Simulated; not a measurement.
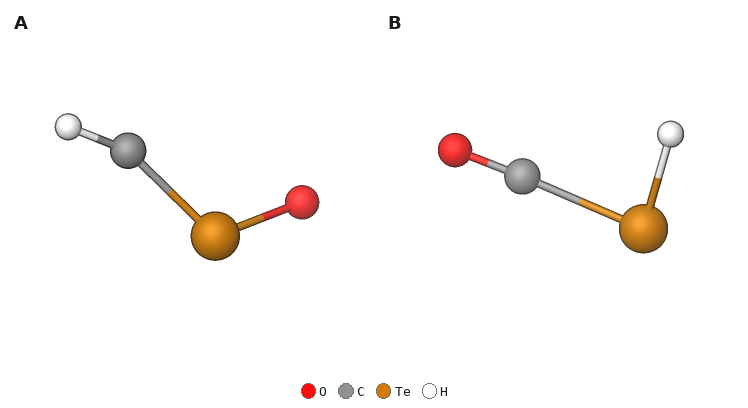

2 stationary structures of one formula. The species has charge +1 and is a spin singlet. Geometries: PBE0-D4/def2-TZVP. Electronic energies: PBE-D4/def2-TZVPP, without zero-point energy. No frequency run is at hand to confirm each as a minimum.

### Which structure is the most stable?

B is lowest; A lies 497.9 kJ/mol above it (Cs).

Cost: of two timed runs behind this (PBE-D4/def2-TZVPP), the shorter took 1.4 s of wall time and the longer 2.8 s, on 2 threads of Arm Neoverse N1. Shared hosts; development build.
